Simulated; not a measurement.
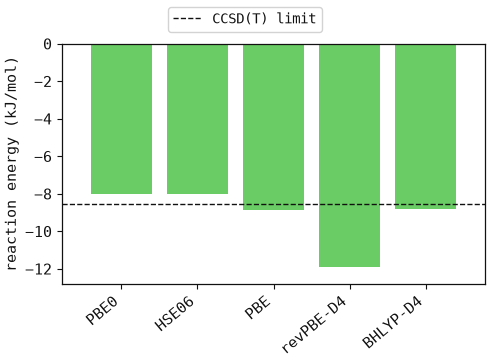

Electronic reaction energy of GaSi₂H₇S ([SiH3][S][GaH][SiH3]) + CH₆OSSi (CO[SiH2]S) → CH₈OSSi₂ (CO[SiH2]S[SiH3]) + GaSiH₅S ([SiH3][GaH][SH]) (SMILES in brackets) at several levels (functionals in def2-TZVPP unless a basis is named), isolated molecules at PBE0-D4 triple-zeta geometries, minima by their frequencies, no zero-point or thermal terms. The line is frozen-core CCSD(T) at the basis limit (MP2 extrapolated from triple and quadruple zeta, plus CCSD(T) less MP2 in a smaller set). No dispersion term is added to PBE0, HSE06 and PBE.

What range do the values span, the line included?

From −11.9 kJ/mol (revPBE-D4) to −8.0 kJ/mol (HSE06).

Give the values.

```
        level  kJ/mol  less CCSD(T) limit
         PBE0    −8.0                 0.5
        HSE06    −8.0                 0.6
          PBE    −8.8                −0.3
    revPBE-D4   −11.9                −3.3
     BHLYP-D4    −8.8                −0.2
CCSD(T) limit    −8.6                 0.0
```

Known limits of this run: no scalar relativity up to krypton; outer-core shells are correlated without core-valence functions, which makes the correlated values less sure; one conformer of each flexible molecule.
